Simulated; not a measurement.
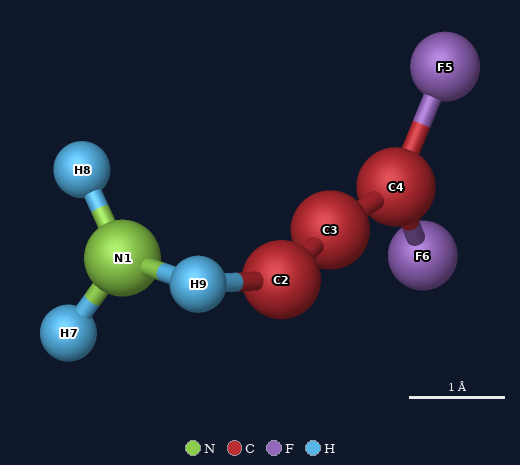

*The starting structure (ball-and-stick view, seen at a tilt; atoms are numbered from 1 in the order of the input).*

Molecular dynamics of C3H3F2N (part 1 of 3)

C3H3F2N, computed with RKS PBE0-D4/STO-3G.

It belongs to a series of runs on one base structure; here: dynamics from the highest image of the converged band. Figures and captions count atoms from 1; the log counts them from 0 in places.

The input
```yaml
crystal:
  periodic: [false, false, false]
  atoms:
    - { symbol: "N", position_ang: [0.204722, -1.501094, 1.012312] }
    - { symbol: C, position_ang: [0.933981, -0.430019, -0.086876] }
    - { symbol: C, position_ang: [0.19614, 0.561879, -0.482379] }
    - { symbol: C, position_ang: [-0.412525, 1.62157, -1.001638] }
    - { symbol: F, position_ang: [-0.491144, 2.851779, -0.400961] }
    - { symbol: F, position_ang: [-1.068377, 1.638616, -2.205425] }
    - { symbol: H, position_ang: [-0.245593, -2.321288, 0.546621] }
    - { symbol: H, position_ang: [-0.38655, -1.121276, 1.79068] }
    - { symbol: H, position_ang: [1.357947, -1.346465, 0.810564] }
basis:
  gaussian: { orbitals: STO-3G }
hamiltonian:
  xc: pbe0
  dispersion: d4
md:
  timestep: 0.5
  n_steps: 200
  ensemble: nve
  temperature: 100.0
  initial_velocities: maxwell_boltzmann
  seed: 8570
```

Run on 1 thread of Arm Neoverse V1, 24 GiB of memory available, shared host.

Launched with:
```bash
dft run input.yaml --threads 1 --pin off --max-ram 2048MiB --backend cpu --events-out ev --progress --plain --runs-dir out
```

What the program printed
```
Engine: dft, aarch64-unknown-linux-gnu
Functional definition: PBE0
  parameter a = 0.25
  parameter kappa = 0.804
  parameter beta = 0.06672455060314922
  exchange = (1 - a)*pbe_x(kappa = kappa, mu = beta*pi^2/3) + a*exact_x
  correlation = pbe_c(beta = beta)
502 factors; integrals over basis functions are off by at most 1.2e-5 eV
mean field evaluation 1: about -9927.9160 eV, gradient 2.7e1 eV
mean field evaluation 2: about -9925.0508 eV, gradient 4.1e1 eV
mean field evaluation 4: about -9930.3229 eV, gradient 2.2e0 eV
mean field evaluation 8: about -9930.2808 eV, gradient 3.6e-2 eV
mean field evaluation 16: about -9930.2808 eV, gradient 1.2e-5 eV
mean field -9930.28081291 eV, -364.9310888885 hartree, gradient 1.2e-5 eV, S^2 0.000000; 0 other end points of the search recorded, 0 dependent functions left out
the calculation of the forces begins
reference -9930.28082704 eV, -364.9310894076 hartree; 23, 23 occupied and 10, 10 virtual orbitals, 502 factors
md step     0: t =     0.00 fs  T =   100.0 K  F+E_penalty+E_count = -9930.39857458 eV  E_kin = 0.090482 eV  conserved = -9930.30809258 eV  (25 SCF iters)
these checks for a lower state are left out or cut short: starts, cluster_reference, orbital_swaps, neighbouring_geometries, increment
502 factors; integrals over basis functions are off by at most 1.2e-5 eV
mean field -9930.27923822 eV, -364.9310310196 hartree, gradient 2.6e-5 eV, S^2 0.000000; 0 other end points of the search recorded, 0 dependent functions left out
the calculation of the forces begins
reference -9930.27925234 eV, -364.9310315386 hartree; 23, 23 occupied and 10, 10 virtual orbitals, 502 factors
md step     1: t =     0.50 fs  T =    98.3 K  F+E_penalty+E_count = -9930.39700944 eV  E_kin = 0.088935 eV  conserved = -9930.30807411 eV  (30 SCF iters)
[... from here on the SCF iterations and repeated set-up lines of each step are left out, up to the last step ...]
md step     2: t =     1.00 fs  T =    93.7 K  F+E_penalty+E_count = -9930.39276905 eV  E_kin = 0.084740 eV  conserved = -9930.30802935 eV  (31 SCF iters)
md step     3: t =     1.50 fs  T =    86.8 K  F+E_penalty+E_count = -9930.38654998 eV  E_kin = 0.078581 eV  conserved = -9930.30796943 eV  (23 SCF iters)
md step     4: t =     2.00 fs  T =    78.9 K  F+E_penalty+E_count = -9930.37929234 eV  E_kin = 0.071385 eV  conserved = -9930.30790724 eV  (23 SCF iters)
md step     5: t =     2.50 fs  T =    70.9 K  F+E_penalty+E_count = -9930.37197652 eV  E_kin = 0.064122 eV  conserved = -9930.30785436 eV  (23 SCF iters)
md step     6: t =     3.00 fs  T =    63.7 K  F+E_penalty+E_count = -9930.36543987 eV  E_kin = 0.057621 eV  conserved = -9930.30781838 eV  (24 SCF iters)
md step     7: t =     3.50 fs  T =    58.0 K  F+E_penalty+E_count = -9930.36025419 eV  E_kin = 0.052453 eV  conserved = -9930.30780165 eV  (23 SCF iters)
md step     8: t =     4.00 fs  T =    54.0 K  F+E_penalty+E_count = -9930.35668372 eV  E_kin = 0.048881 eV  conserved = -9930.30780275 eV  (24 SCF iters)
md step     9: t =     4.50 fs  T =    51.8 K  F+E_penalty+E_count = -9930.35471582 eV  E_kin = 0.046900 eV  conserved = -9930.30781587 eV  (23 SCF iters)
md step    10: t =     5.00 fs  T =    51.2 K  F+E_penalty+E_count = -9930.35414876 eV  E_kin = 0.046315 eV  conserved = -9930.30783421 eV  (24 SCF iters)
md step    11: t =     5.50 fs  T =    51.8 K  F+E_penalty+E_count = -9930.35469962 eV  E_kin = 0.046848 eV  conserved = -9930.30785156 eV  (24 SCF iters)
md step    12: t =     6.00 fs  T =    53.3 K  F+E_penalty+E_count = -9930.35610396 eV  E_kin = 0.048241 eV  conserved = -9930.30786346 eV  (32 SCF iters)
md step    13: t =     6.50 fs  T =    55.6 K  F+E_penalty+E_count = -9930.35818878 eV  E_kin = 0.050321 eV  conserved = -9930.30786758 eV  (31 SCF iters)
md step    14: t =     7.00 fs  T =    58.6 K  F+E_penalty+E_count = -9930.36091480 eV  E_kin = 0.053053 eV  conserved = -9930.30786191 eV  (31 SCF iters)
md step    15: t =     7.50 fs  T =    62.5 K  F+E_penalty+E_count = -9930.36440180 eV  E_kin = 0.056556 eV  conserved = -9930.30784611 eV  (31 SCF iters)
md step    16: t =     8.00 fs  T =    67.5 K  F+E_penalty+E_count = -9930.36893772 eV  E_kin = 0.061117 eV  conserved = -9930.30782034 eV  (31 SCF iters)
md step    17: t =     8.50 fs  T =    74.3 K  F+E_penalty+E_count = -9930.37497279 eV  E_kin = 0.067186 eV  conserved = -9930.30778691 eV  (31 SCF iters)
md step    18: t =     9.00 fs  T =    83.3 K  F+E_penalty+E_count = -9930.38308055 eV  E_kin = 0.075330 eV  conserved = -9930.30775101 eV  (26 SCF iters)
md step    19: t =     9.50 fs  T =    95.2 K  F+E_penalty+E_count = -9930.39387440 eV  E_kin = 0.086154 eV  conserved = -9930.30772006 eV  (31 SCF iters)
md step    20: t =    10.00 fs  T =   110.7 K  F+E_penalty+E_count = -9930.40788737 eV  E_kin = 0.100185 eV  conserved = -9930.30770222 eV  (31 SCF iters)
md step    21: t =    10.50 fs  T =   130.1 K  F+E_penalty+E_count = -9930.42544782 eV  E_kin = 0.117746 eV  conserved = -9930.30770219 eV  (31 SCF iters)
md step    22: t =    11.00 fs  T =   153.5 K  F+E_penalty+E_count = -9930.44661142 eV  E_kin = 0.138895 eV  conserved = -9930.30771648 eV  (31 SCF iters)
md step    23: t =    11.50 fs  T =   180.7 K  F+E_penalty+E_count = -9930.47121389 eV  E_kin = 0.163481 eV  conserved = -9930.30773301 eV  (31 SCF iters)
md step    24: t =    12.00 fs  T =   211.4 K  F+E_penalty+E_count = -9930.49905280 eV  E_kin = 0.191315 eV  conserved = -9930.30773749 eV  (31 SCF iters)
md step    25: t =    12.50 fs  T =   245.8 K  F+E_penalty+E_count = -9930.53011808 eV  E_kin = 0.222398 eV  conserved = -9930.30771963 eV  (31 SCF iters)
md step    26: t =    13.00 fs  T =   284.1 K  F+E_penalty+E_count = -9930.56477332 eV  E_kin = 0.257097 eV  conserved = -9930.30767656 eV  (31 SCF iters)
md step    27: t =    13.50 fs  T =   327.4 K  F+E_penalty+E_count = -9930.60381736 eV  E_kin = 0.296201 eV  conserved = -9930.30761674 eV  (30 SCF iters)
md step    28: t =    14.00 fs  T =   376.7 K  F+E_penalty+E_count = -9930.64836677 eV  E_kin = 0.340806 eV  conserved = -9930.30756107 eV  (30 SCF iters)
md step    29: t =    14.50 fs  T =   433.2 K  F+E_penalty+E_count = -9930.69954662 eV  E_kin = 0.392009 eV  conserved = -9930.30753782 eV  (30 SCF iters)
md step    30: t =    15.00 fs  T =   497.9 K  F+E_penalty+E_count = -9930.75806609 eV  E_kin = 0.450495 eV  conserved = -9930.30757156 eV  (30 SCF iters)
md step    31: t =    15.50 fs  T =   570.5 K  F+E_penalty+E_count = -9930.82383680 eV  E_kin = 0.516164 eV  conserved = -9930.30767259 eV  (30 SCF iters, 3 dispersion substeps)
md step    32: t =    16.00 fs  T =   649.8 K  F+E_penalty+E_count = -9930.89579103 eV  E_kin = 0.587956 eV  conserved = -9930.30783537 eV  (30 SCF iters, 3 dispersion substeps)
md step    33: t =    16.50 fs  T =   733.7 K  F+E_penalty+E_count = -9930.97195371 eV  E_kin = 0.663910 eV  conserved = -9930.30804321 eV  (30 SCF iters, 3 dispersion substeps)
md step    34: t =    17.00 fs  T =   819.4 K  F+E_penalty+E_count = -9931.04966270 eV  E_kin = 0.741376 eV  conserved = -9930.30828643 eV  (30 SCF iters, 3 dispersion substeps)
md step    35: t =    17.50 fs  T =   903.1 K  F+E_penalty+E_count = -9931.12572059 eV  E_kin = 0.817148 eV  conserved = -9930.30857213 eV  (29 SCF iters, 3 dispersion substeps)
md step    36: t =    18.00 fs  T =   980.8 K  F+E_penalty+E_count = -9931.19636278 eV  E_kin = 0.887454 eV  conserved = -9930.30890856 eV  (26 SCF iters, 3 dispersion substeps)
md step    37: t =    18.50 fs  T =  1047.7 K  F+E_penalty+E_count = -9931.25723034 eV  E_kin = 0.947951 eV  conserved = -9930.30927922 eV  (29 SCF iters, 3 dispersion substeps)
md step    38: t =    19.00 fs  T =  1098.6 K  F+E_penalty+E_count = -9931.30370194 eV  E_kin = 0.994079 eV  conserved = -9930.30962276 eV  (30 SCF iters, 3 dispersion substeps)
md step    39: t =    19.50 fs  T =  1129.4 K  F+E_penalty+E_count = -9931.33178366 eV  E_kin = 1.021927 eV  conserved = -9930.30985699 eV  (30 SCF iters, 3 dispersion substeps)
md step    40: t =    20.00 fs  T =  1137.6 K  F+E_penalty+E_count = -9931.33924144 eV  E_kin = 1.029322 eV  conserved = -9930.30991925 eV  (30 SCF iters, 3 dispersion substeps)
md step    41: t =    20.50 fs  T =  1123.6 K  F+E_penalty+E_count = -9931.32641171 eV  E_kin = 1.016615 eV  conserved = -9930.30979652 eV  (30 SCF iters, 3 dispersion substeps)
md step    42: t =    21.00 fs  T =  1090.6 K  F+E_penalty+E_count = -9931.29629087 eV  E_kin = 0.986764 eV  conserved = -9930.30952732 eV  (30 SCF iters, 3 dispersion substeps)
md step    43: t =    21.50 fs  T =  1044.1 K  F+E_penalty+E_count = -9931.25389481 eV  E_kin = 0.944716 eV  conserved = -9930.30917876 eV  (30 SCF iters, 3 dispersion substeps)
md step    44: t =    22.00 fs  T =   990.7 K  F+E_penalty+E_count = -9931.20520390 eV  E_kin = 0.896379 eV  conserved = -9930.30882449 eV  (30 SCF iters, 3 dispersion substeps)
md step    45: t =    22.50 fs  T =   936.7 K  F+E_penalty+E_count = -9931.15604310 eV  E_kin = 0.847518 eV  conserved = -9930.30852553 eV  (30 SCF iters, 3 dispersion substeps)
md step    46: t =    23.00 fs  T =   887.3 K  F+E_penalty+E_count = -9931.11115307 eV  E_kin = 0.802831 eV  conserved = -9930.30832177 eV  (30 SCF iters, 3 dispersion substeps)
md step    47: t =    23.50 fs  T =   845.9 K  F+E_penalty+E_count = -9931.07357674 eV  E_kin = 0.765343 eV  conserved = -9930.30823390 eV  (30 SCF iters, 3 dispersion substeps)
md step    48: t =    24.00 fs  T =   813.6 K  F+E_penalty+E_count = -9931.04439399 eV  E_kin = 0.736137 eV  conserved = -9930.30825742 eV  (30 SCF iters, 3 dispersion substeps)
md step    49: t =    24.50 fs  T =   789.7 K  F+E_penalty+E_count = -9931.02285416 eV  E_kin = 0.714492 eV  conserved = -9930.30836177 eV  (30 SCF iters, 3 dispersion substeps)
md step    50: t =    25.00 fs  T =   771.9 K  F+E_penalty+E_count = -9931.00693976 eV  E_kin = 0.698450 eV  conserved = -9930.30848943 eV  (30 SCF iters, 3 dispersion substeps)
md step    51: t =    25.50 fs  T =   757.9 K  F+E_penalty+E_count = -9930.99435892 eV  E_kin = 0.685796 eV  conserved = -9930.30856281 eV  (29 SCF iters, 3 dispersion substeps)
md step    52: t =    26.00 fs  T =   746.3 K  F+E_penalty+E_count = -9930.98380100 eV  E_kin = 0.675286 eV  conserved = -9930.30851533 eV  (28 SCF iters, 3 dispersion substeps)
md step    53: t =    26.50 fs  T =   737.9 K  F+E_penalty+E_count = -9930.97596399 eV  E_kin = 0.667625 eV  conserved = -9930.30833886 eV  (29 SCF iters, 3 dispersion substeps)
md step    54: t =    27.00 fs  T =   735.5 K  F+E_penalty+E_count = -9930.97360592 eV  E_kin = 0.665480 eV  conserved = -9930.30812568 eV  (28 SCF iters, 3 dispersion substeps)
md step    55: t =    27.50 fs  T =   742.7 K  F+E_penalty+E_count = -9930.98005550 eV  E_kin = 0.672012 eV  conserved = -9930.30804397 eV  (29 SCF iters, 3 dispersion substeps)
md step    56: t =    28.00 fs  T =   760.8 K  F+E_penalty+E_count = -9930.99660585 eV  E_kin = 0.688375 eV  conserved = -9930.30823041 eV  (29 SCF iters, 3 dispersion substeps)
md step    57: t =    28.50 fs  T =   786.6 K  F+E_penalty+E_count = -9931.02043766 eV  E_kin = 0.711769 eV  conserved = -9930.30866874 eV  (29 SCF iters, 3 dispersion substeps)
md step    58: t =    29.00 fs  T =   813.1 K  F+E_penalty+E_count = -9931.04484536 eV  E_kin = 0.735667 eV  conserved = -9930.30917815 eV  (30 SCF iters, 3 dispersion substeps)
md step    59: t =    29.50 fs  T =   831.5 K  F+E_penalty+E_count = -9931.06193403 eV  E_kin = 0.752402 eV  conserved = -9930.30953225 eV  (32 SCF iters, 3 dispersion substeps)
md step    60: t =    30.00 fs  T =   836.0 K  F+E_penalty+E_count = -9931.06604543 eV  E_kin = 0.756445 eV  conserved = -9930.30960038 eV  (30 SCF iters, 3 dispersion substeps)
md step    61: t =    30.50 fs  T =   825.0 K  F+E_penalty+E_count = -9931.05583131 eV  E_kin = 0.746437 eV  conserved = -9930.30939399 eV  (30 SCF iters, 3 dispersion substeps)
md step    62: t =    31.00 fs  T =   801.4 K  F+E_penalty+E_count = -9931.03418431 eV  E_kin = 0.725162 eV  conserved = -9930.30902217 eV  (30 SCF iters, 3 dispersion substeps)
md step    63: t =    31.50 fs  T =   771.4 K  F+E_penalty+E_count = -9931.00661952 eV  E_kin = 0.697994 eV  conserved = -9930.30862547 eV  (30 SCF iters, 3 dispersion substeps)
md step    64: t =    32.00 fs  T =   741.4 K  F+E_penalty+E_count = -9930.97913302 eV  E_kin = 0.670825 eV  conserved = -9930.30830810 eV  (30 SCF iters, 3 dispersion substeps)
md step    65: t =    32.50 fs  T =   716.4 K  F+E_penalty+E_count = -9930.95637930 eV  E_kin = 0.648226 eV  conserved = -9930.30815285 eV  (31 SCF iters, 3 dispersion substeps)
md step    66: t =    33.00 fs  T =   698.7 K  F+E_penalty+E_count = -9930.94038206 eV  E_kin = 0.632185 eV  conserved = -9930.30819730 eV  (31 SCF iters, 3 dispersion substeps)
md step    67: t =    33.50 fs  T =   686.9 K  F+E_penalty+E_count = -9930.92995081 eV  E_kin = 0.621518 eV  conserved = -9930.30843285 eV  (31 SCF iters, 3 dispersion substeps)
md step    68: t =    34.00 fs  T =   676.5 K  F+E_penalty+E_count = -9930.92088447 eV  E_kin = 0.612093 eV  conserved = -9930.30879130 eV  (30 SCF iters, 3 dispersion substeps)
md step    69: t =    34.50 fs  T =   660.9 K  F+E_penalty+E_count = -9930.90715535 eV  E_kin = 0.598021 eV  conserved = -9930.30913419 eV  (30 SCF iters, 3 dispersion substeps)
md step    70: t =    35.00 fs  T =   634.2 K  F+E_penalty+E_count = -9930.88314531 eV  E_kin = 0.573866 eV  conserved = -9930.30927926 eV  (31 SCF iters, 3 dispersion substeps)
md step    71: t =    35.50 fs  T =   593.9 K  F+E_penalty+E_count = -9930.84644200 eV  E_kin = 0.537353 eV  conserved = -9930.30908868 eV  (30 SCF iters, 3 dispersion substeps)
md step    72: t =    36.00 fs  T =   542.9 K  F+E_penalty+E_count = -9930.79980310 eV  E_kin = 0.491207 eV  conserved = -9930.30859640 eV  (30 SCF iters, 3 dispersion substeps)
md step    73: t =    36.50 fs  T =   488.9 K  F+E_penalty+E_count = -9930.75045244 eV  E_kin = 0.442394 eV  conserved = -9930.30805846 eV  (26 SCF iters, 3 dispersion substeps)
md step    74: t =    37.00 fs  T =   440.3 K  F+E_penalty+E_count = -9930.70614996 eV  E_kin = 0.398348 eV  conserved = -9930.30780212 eV  (30 SCF iters, 3 dispersion substeps)
md step    75: t =    37.50 fs  T =   400.5 K  F+E_penalty+E_count = -9930.67036433 eV  E_kin = 0.362411 eV  conserved = -9930.30795332 eV  (30 SCF iters, 3 dispersion substeps)
md step    76: t =    38.00 fs  T =   367.1 K  F+E_penalty+E_count = -9930.64045766 eV  E_kin = 0.332130 eV  conserved = -9930.30832750 eV  (30 SCF iters, 3 dispersion substeps)
md step    77: t =    38.50 fs  T =   333.5 K  F+E_penalty+E_count = -9930.61040404 eV  E_kin = 0.301792 eV  conserved = -9930.30861168 eV  (30 SCF iters, 3 dispersion substeps)
md step    78: t =    39.00 fs  T =   294.9 K  F+E_penalty+E_count = -9930.57547391 eV  E_kin = 0.266858 eV  conserved = -9930.30861606 eV  (31 SCF iters, 3 dispersion substeps)
md step    79: t =    39.50 fs  T =   250.7 K  F+E_penalty+E_count = -9930.53521919 eV  E_kin = 0.226865 eV  conserved = -9930.30835391 eV  (32 SCF iters, 3 dispersion substeps)
md step    80: t =    40.00 fs  T =   205.0 K  F+E_penalty+E_count = -9930.49342688 eV  E_kin = 0.185467 eV  conserved = -9930.30796002 eV  (32 SCF iters, 3 dispersion substeps)
md step    81: t =    40.50 fs  T =   164.1 K  F+E_penalty+E_count = -9930.45610779 eV  E_kin = 0.148522 eV  conserved = -9930.30758589 eV  (31 SCF iters, 3 dispersion substeps)
md step    82: t =    41.00 fs  T =   134.6 K  F+E_penalty+E_count = -9930.42909743 eV  E_kin = 0.121752 eV  conserved = -9930.30734538 eV  (32 SCF iters, 3 dispersion substeps)
md step    83: t =    41.50 fs  T =   120.3 K  F+E_penalty+E_count = -9930.41618357 eV  E_kin = 0.108881 eV  conserved = -9930.30730258 eV  (32 SCF iters, 3 dispersion substeps)
md step    84: t =    42.00 fs  T =   122.2 K  F+E_penalty+E_count = -9930.41804216 eV  E_kin = 0.110573 eV  conserved = -9930.30746897 eV  (32 SCF iters, 3 dispersion substeps)
md step    85: t =    42.50 fs  T =   137.3 K  F+E_penalty+E_count = -9930.43206771 eV  E_kin = 0.124273 eV  conserved = -9930.30779513 eV  (31 SCF iters, 3 dispersion substeps)
md step    86: t =    43.00 fs  T =   160.3 K  F+E_penalty+E_count = -9930.45321348 eV  E_kin = 0.145049 eV  conserved = -9930.30816469 eV  (31 SCF iters, 3 dispersion substeps)
md step    87: t =    43.50 fs  T =   185.1 K  F+E_penalty+E_count = -9930.47587419 eV  E_kin = 0.167459 eV  conserved = -9930.30841514 eV  (32 SCF iters, 3 dispersion substeps)
md step    88: t =    44.00 fs  T =   207.8 K  F+E_penalty+E_count = -9930.49640541 eV  E_kin = 0.187995 eV  conserved = -9930.30841047 eV  (32 SCF iters, 3 dispersion substeps)
md step    89: t =    44.50 fs  T =   228.7 K  F+E_penalty+E_count = -9930.51511979 eV  E_kin = 0.206973 eV  conserved = -9930.30814662 eV  (32 SCF iters, 3 dispersion substeps)
md step    90: t =    45.00 fs  T =   252.4 K  F+E_penalty+E_count = -9930.53618021 eV  E_kin = 0.228369 eV  conserved = -9930.30781125 eV  (27 SCF iters, 3 dispersion substeps)
md step    91: t =    45.50 fs  T =   284.0 K  F+E_penalty+E_count = -9930.56469167 eV  E_kin = 0.257014 eV  conserved = -9930.30767759 eV  (32 SCF iters, 3 dispersion substeps)
md step    92: t =    46.00 fs  T =   325.8 K  F+E_penalty+E_count = -9930.60263351 eV  E_kin = 0.294749 eV  conserved = -9930.30788437 eV  (32 SCF iters, 3 dispersion substeps)
md step    93: t =    46.50 fs  T =   374.1 K  F+E_penalty+E_count = -9930.64682587 eV  E_kin = 0.338507 eV  conserved = -9930.30831875 eV  (29 SCF iters, 3 dispersion substeps)
md step    94: t =    47.00 fs  T =   422.0 K  F+E_penalty+E_count = -9930.69059155 eV  E_kin = 0.381858 eV  conserved = -9930.30873371 eV  (30 SCF iters, 3 dispersion substeps)
md step    95: t =    47.50 fs  T =   462.5 K  F+E_penalty+E_count = -9930.72746751 eV  E_kin = 0.418518 eV  conserved = -9930.30894996 eV  (29 SCF iters, 3 dispersion substeps)
md step    96: t =    48.00 fs  T =   491.9 K  F+E_penalty+E_count = -9930.75403765 eV  E_kin = 0.445100 eV  conserved = -9930.30893743 eV  (30 SCF iters, 3 dispersion substeps)
md step    97: t =    48.50 fs  T =   510.4 K  F+E_penalty+E_count = -9930.77056116 eV  E_kin = 0.461797 eV  conserved = -9930.30876463 eV  (30 SCF iters, 3 dispersion substeps)
md step    98: t =    49.00 fs  T =   521.1 K  F+E_penalty+E_count = -9930.78000805 eV  E_kin = 0.471484 eV  conserved = -9930.30852424 eV  (31 SCF iters, 3 dispersion substeps)
md step    99: t =    49.50 fs  T =   528.6 K  F+E_penalty+E_count = -9930.78659640 eV  E_kin = 0.478299 eV  conserved = -9930.30829728 eV  (31 SCF iters, 3 dispersion substeps)
md step   100: t =    50.00 fs  T =   537.5 K  F+E_penalty+E_count = -9930.79444366 eV  E_kin = 0.486297 eV  conserved = -9930.30814653 eV  (30 SCF iters, 3 dispersion substeps)
md step   101: t =    50.50 fs  T =   550.8 K  F+E_penalty+E_count = -9930.80651052 eV  E_kin = 0.498400 eV  conserved = -9930.30811018 eV  (31 SCF iters, 3 dispersion substeps)
md step   102: t =    51.00 fs  T =   570.0 K  F+E_penalty+E_count = -9930.82393900 eV  E_kin = 0.515742 eV  conserved = -9930.30819688 eV  (30 SCF iters, 3 dispersion substeps)
md step   103: t =    51.50 fs  T =   594.1 K  F+E_penalty+E_count = -9930.84590246 eV  E_kin = 0.537525 eV  conserved = -9930.30837754 eV  (29 SCF iters, 3 dispersion substeps)
```

The PBE0-D4/STO-3G dynamics run behind this (9 atoms in its input) took 5.7 min of wall time on one thread of Arm Neoverse V1. The machine was shared, so the time is rough. The program was a development build.
